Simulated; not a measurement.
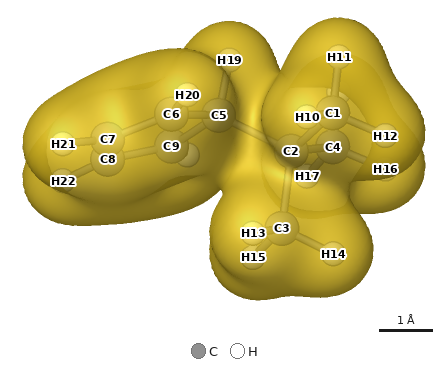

Figure. C9H14. Isosurface of the total electron density at 0.1 e/Å³ (yellow), seen from one side.

Geometry: PBE0-D4/def2-TZVP.

Level of theory: RKS PBE0-D4/def2-TZVPP.

Input file:

```
crystal:
  periodic: [false, false, false]
  atoms:
    - {symbol: C, position_ang: [-0.261561, -0.835999, -1.911026]}
    - {symbol: C, position_ang: [-0.245565, -0.738691, -0.388039]}
    - {symbol: C, position_ang: [1.061807, -1.315000, 0.146613]}
    - {symbol: C, position_ang: [-1.420805, -1.540358, 0.164546]}
    - {symbol: C, position_ang: [-0.393570, 0.744970, 0.032785]}
    - {symbol: C, position_ang: [0.676100, 1.678222, -0.448040]}
    - {symbol: C, position_ang: [1.161928, 2.380447, 0.585652]}
    - {symbol: C, position_ang: [0.478943, 1.965934, 1.807043]}
    - {symbol: C, position_ang: [-0.417035, 1.014720, 1.506909]}
    - {symbol: H, position_ang: [0.593455, -0.324737, -2.358002]}
    - {symbol: H, position_ang: [-1.174399, -0.399610, -2.326946]}
    - {symbol: H, position_ang: [-0.219751, -1.882917, -2.223553]}
    - {symbol: H, position_ang: [1.922722, -0.766217, -0.241289]}
    - {symbol: H, position_ang: [1.164878, -2.362230, -0.150676]}
    - {symbol: H, position_ang: [1.097273, -1.267154, 1.237148]}
    - {symbol: H, position_ang: [-1.364216, -2.577865, -0.175801]}
    - {symbol: H, position_ang: [-1.424788, -1.551933, 1.256369]}
    - {symbol: H, position_ang: [-2.376080, -1.129292, -0.174826]}
    - {symbol: H, position_ang: [-1.353348, 1.093664, -0.385522]}
    - {symbol: H, position_ang: [0.977950, 1.772345, -1.481761]}
    - {symbol: H, position_ang: [1.929384, 3.142347, 0.535908]}
    - {symbol: H, position_ang: [0.668767, 2.377286, 2.790258]}
    - {symbol: H, position_ang: [-1.082089, 0.522036, 2.202261]}
basis:
  gaussian: {orbitals: def2-TZVPP}
hamiltonian: {xc: pbe0, dispersion: d4}
output: {orbitals: {seedname: orbitals}}
```

Run with:

```sh
dft run in.yaml --threads 4 --pin off --events-out ev --progress --plain --max-ram 66560MiB --backend cuda --devices 0, --max-vram 37GiB
```

Which contacts does the surface bridge?

At this value the surface is in one piece. It bridges the sampled C–C (1.34 Å), C–H (1.08 Å), C–C (1.46 Å) and C–C (1.53 Å) contacts, where the density stays above the isovalue. On the grid the lowest density along these lines, outside the cores, is 2.3 e/Å³ (C–C, 1.34 Å), 2 e/Å³ (C–H, 1.08 Å), 1.9 e/Å³ (C–C, 1.46 Å) and 1.7 e/Å³ (C–C, 1.53 Å).

Timing: the PBE0-D4/def2-TZVPP single point behind this (23 atoms in its input) took 13 s (wall time) on one NVIDIA H100 GPU, with 4 threads of AMD EPYC 7R13. The host and GPU were shared, and the program was a development build.
